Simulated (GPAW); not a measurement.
# Mean inner potential of KI from a slab

KI, cubic, space group Fm3̄m (No. 225), a = 7.164 Å. An unrelaxed 14.3 Å thick slab with its faces normal to [001] was run with PBE in GPAW. The curves are averages over planes parallel to the faces: above, the electron density less that of free spherical atoms; below, what this does to the electrostatic potential. Grey lines mark the atomic planes; the vacuum lies on both sides.

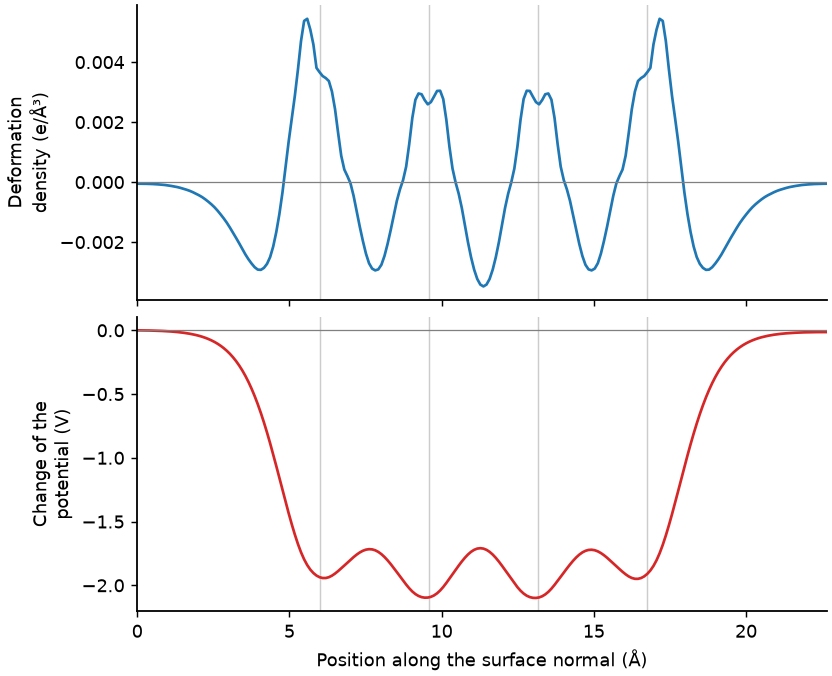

Averaged over the slab the potential changes by −1.83 V. Superposed free atoms alone have a mean inner potential of 10.14 V, so the slab comes to 8.31 V. Free atoms have wide outer clouds; in the solid these are drawn in, which lowers the mean potential.

Values given without a source come from calculations.

Measured cost of the runs behind these results (GPAW, PBE, KI, cutoff 450 eV), all on 1 thread of Intel Xeon at 2.80GHz (Skylake/Cascade Lake), shared host:

| run | atoms | k-mesh | wall time |
| --- | --- | --- | --- |
| SCF and density | 2 | 5×5×5 | 14 s |
| slab of the crystal | – | 3×3×1 | 3.5 min |
